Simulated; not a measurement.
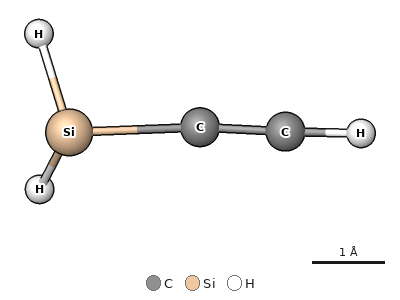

C2H3Si (charge −1), before the relaxation. Style: ball-and-stick. Shown at a tilt.

Computed with an electronic-structure code, RKS PBE0-D4/def2-TZVPD.

The input:
```yaml
crystal:
  periodic: [false, false, false]
  atoms:
    - {symbol: C, position_ang: [-0.603800, -1.578130, -0.205230]}
    - {symbol: C, position_ang: [-0.204480, -0.445580, -0.063580]}
    - {symbol: Si, position_ang: [-0.031500, 1.386700, 0.043060]}
    - {symbol: H, position_ang: [-0.871220, -2.598470, -0.311490]}
    - {symbol: H, position_ang: [1.131920, 1.655100, -0.859540]}
    - {symbol: H, position_ang: [0.579080, 1.580390, 1.396780]}
basis:
  gaussian: {orbitals: def2-TZVPD}
total_charge: -1
hamiltonian: {xc: pbe0, dispersion: d4}
relax: {f_tol: 0.005, max_steps: 200}
```

Run as
```bash
dft run in.yaml --threads 2 --pin off --events-out ev --progress --plain --max-ram 4352MiB
```

Predict the outcome.

After 5 accepted moves (6 points after the start) the energy has fallen by 0.112 eV. Largest force component: 1 eV/Å at the start, 0.0021 eV/Å at the end. The line search rejected the trial step at point 3 of the run, counted from 0. The atom that moves furthest after the best rigid fit is Si3 (0.13 Å). Largest moves by element: Si 0.13 Å, C 0.11 Å, H 0.10 Å. Near-neighbour distances that change, for instance: C2–Si3 1.844 → 1.889 Å, Si3–H5 1.497 → 1.535 Å, C1–C2 1.209 → 1.219 Å, C1–H4 1.060 → 1.065 Å. Among the angles between lasting bonds that change: H5–Si3–H6 101.8° → 94.9°, C1–C2–Si3 165.6° → 172.5°, C2–Si3–H6 102.7° → 96.0°. The run took 20 s on 2 threads of Intel Xeon Platinum 8259CL @ 2.50GHz (shared host).

History of the run:

| step | E − E(0), eV | largest force component, eV/Å | note |
| --- | --- | --- | --- |
| 0 | 0.0000 | 1.0255 |  |
| 1 | -0.0886 | 0.5521 |  |
| 2 | -0.1032 | 0.2915 |  |
| 3 | -0.1008 | 0.3041 | rejected |
| 4 | -0.1118 | 0.0758 |  |
| 5 | -0.1121 | 0.0080 |  |
| 6 | -0.1121 | 0.0021 |  |

Final geometry:

```xyz
6

C    -0.5737   -1.5693   -0.1977
C    -0.2996   -0.3867   -0.0876
Si   -0.1113    1.4896    0.0266
H    -0.8063   -2.6039   -0.2923
H     1.1651    1.5748   -0.8221
H     0.6258    1.4954    1.3732
```

After the run, drawn alike:

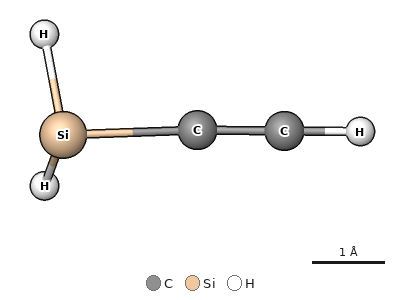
